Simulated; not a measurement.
BH$_{3}$Si$_{2}$ (SMILES B1[SiH]=[SiH]1)

Input file:

```
crystal:
  periodic: [false, false, false]
  atoms:
    - {symbol: B, position_ang: [-1.649432, 2.081160, 0.626790]}
    - {symbol: Si, position_ang: [-1.404733, 1.319447, -1.127678]}
    - {symbol: Si, position_ang: [-2.892994, 0.658189, 0.243627]}
    - {symbol: H, position_ang: [-1.276024, 2.897349, 1.425318]}
    - {symbol: H, position_ang: [-0.682811, 1.271928, -2.440685]}
    - {symbol: H, position_ang: [-4.038387, -0.218687, 0.651758]}
basis:
  gaussian: {orbitals: def2-TZVPD}
hamiltonian: {xc: {name: PBE0}}
output: {forces: true, orbitals: {seedname: orbitals}}
```

Run with:

```sh
dft run input.yaml --threads 1 --pin off --max-ram 2610MiB --events-out events.jsonl --progress --plain --runs-dir runs
```

Geometry: r2SCAN-D4/def2-SVP.

Computed with isolated molecule in a Gaussian basis; Kohn-Sham density functional theory, functional PBE0.

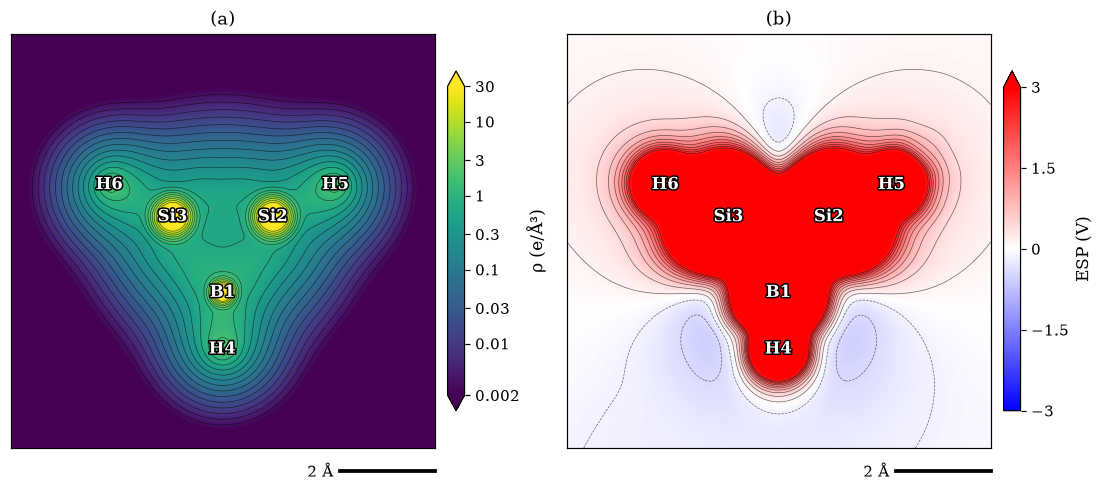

Figure 1. (a) electron density; (b) electrostatic potential on the molecular plane.

Q: Read the bonding off the picture.

A:
- The plane passes through B, Si and H nuclei.
- Si–B (1.93 Å): the density is about 0.78 e/Å³ at the midpoint.
- Si–Si (2.13 Å): the density is about 0.61 e/Å³ at the midpoint.
- B–H (1.20 Å): ρ is about 1.2 e/Å³ halfway.
- Si–H (1.50 Å): ρ is about 0.79 e/Å³ halfway.
- In this plane, outside the dense part of the molecule, the potential is most negative (−0.6 V) near H4.

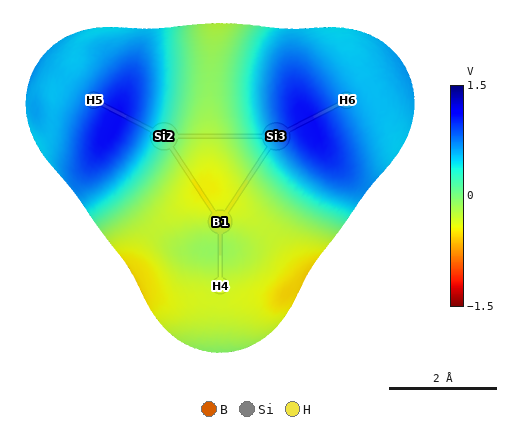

Figure 2. The molecular electrostatic potential painted on the density surface at 0.002 e/bohr³, seen across its widest extent; red is negative and blue positive.

Q: Where is the surface potential most negative and most positive?

A: The most negative region (about −0.5 V, or −12 kcal/mol for a unit charge) lies over H4, the most positive (about +1.1 V, or +25 kcal/mol for a unit charge) over Si2 and Si3.

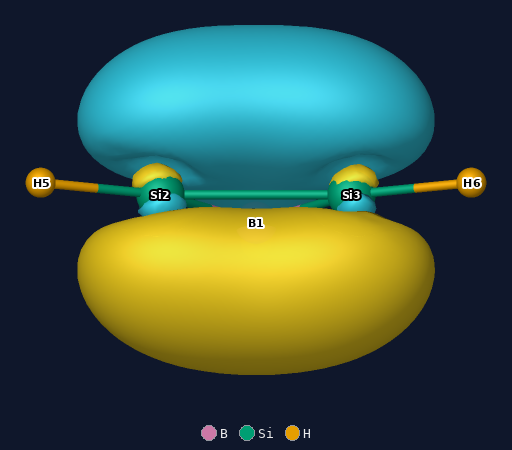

Figure 3. The HOMO at ±0.1 Å⁻³ᐟ² (yellow and cyan are the two phases), seen from one side.

Q: Where does this orbital lie, and at what energy?

A: Its weight (Hirshfeld) is mainly on Si2 (about 35 %), Si3 (about 35 %) and B1 (about 25 %); it changes sign across the molecular plane (π type); π-bonding across B1–Si2, B1–Si3 and Si2–Si3. Its energy is −6.94 eV.

Timing: the run behind this (6 atoms in its input) took 11 s of wall time on one thread of Intel Xeon at 2.5 GHz (Skylake/Cascade Lake). The host was shared, and the program was a development build.
